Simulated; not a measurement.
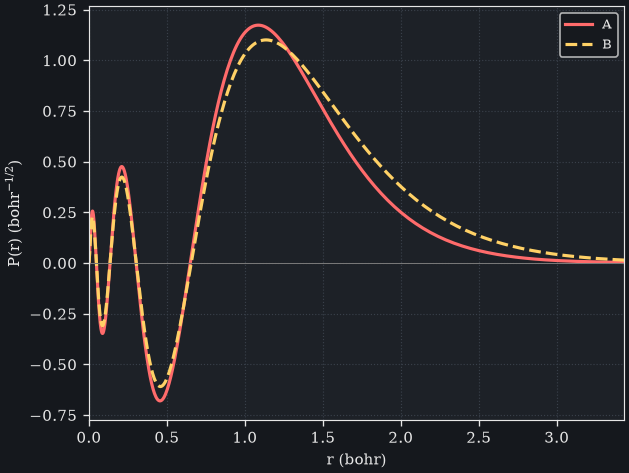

Two charge states of hassium were computed: Hs¹⁴⁺ in [Xe] 4f14 5d10 5f13 6s2 6p1 (high spin); Hs⁷⁺ in [Rn] 5f13 6d2 (high spin). Level of theory: scalar-relativistic Kohn-Sham, PBEsol, spin-polarised, spherical densities, finite nucleus. Computed with the in-house radial solver.

The plot shows P(r) = r R(r) of the 6p up orbital in both runs (large components where relativistic).

Q: Assign A and B.

Answer: A is Hs¹⁴⁺ in [Xe] 4f14 5d10 5f13 6s2 6p1 (high spin) (⟨r⟩ = 1.13 bohr, eigenvalue −264.4 eV); B is Hs⁷⁺ in [Rn] 5f13 6d2 (high spin) (⟨r⟩ = 1.23 bohr, eigenvalue −137.3 eV). Fewer electrons screen less, so the orbital shrinks.

Timing: of two timed runs behind this, the shorter needed 0.44 s of wall time and the longer 0.58 s, on one thread (processor not recorded).
